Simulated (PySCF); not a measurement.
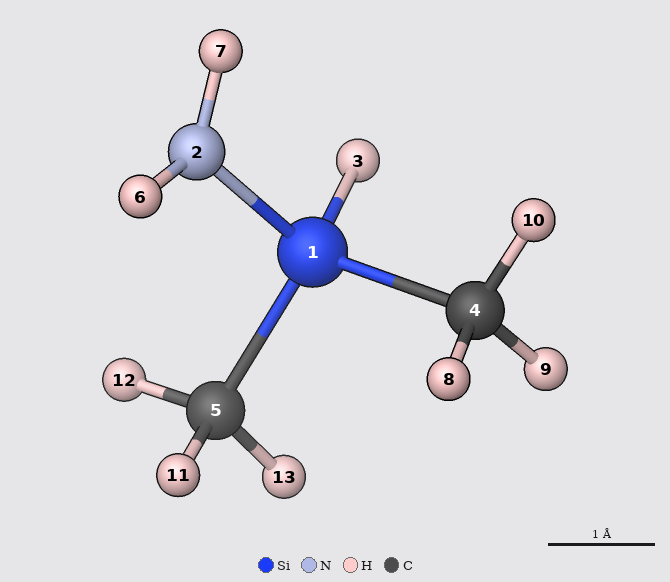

Atoms carry their numbers in the input. The computed structure is the end point of a PBE0-D4/def2-TZVP optimisation. No frequency run is at hand to confirm it as a minimum.

Give these bond angles: N2–Si1–H3, N2–Si1–C4, N2–Si1–C5, H3–Si1–C4, H3–Si1–C5, C4–Si1–C5, Si1–N2–H6, Si1–N2–H7, Si1–C4–H8, Si1–C4–H9, Si1–C4–H10, Si1–C5–H11, Si1–C5–H12, Si1–C5–H13.

```json
{"angle": "N2–Si1–H3", "degrees": "105.8"}
{"angle": "N2–Si1–C4", "degrees": "115.1"}
{"angle": "N2–Si1–C5", "degrees": "108.0"}
{"angle": "H3–Si1–C4", "degrees": "107.7"}
{"angle": "H3–Si1–C5", "degrees": "110.9"}
{"angle": "C4–Si1–C5", "degrees": "109.3"}
{"angle": "Si1–N2–H6", "degrees": "120.1"}
{"angle": "Si1–N2–H7", "degrees": "120.0"}
{"angle": "Si1–C4–H8", "degrees": "111.1"}
{"angle": "Si1–C4–H9", "degrees": "111.0"}
{"angle": "Si1–C4–H10", "degrees": "111.1"}
{"angle": "Si1–C5–H11", "degrees": "110.8"}
{"angle": "Si1–C5–H12", "degrees": "111.0"}
{"angle": "Si1–C5–H13", "degrees": "111.0"}
```

The PBE0-D4/def2-TZVP run behind this (13 atoms in its input) took 8.7 min on 4 threads of Arm Neoverse V2. The host was shared with other jobs.
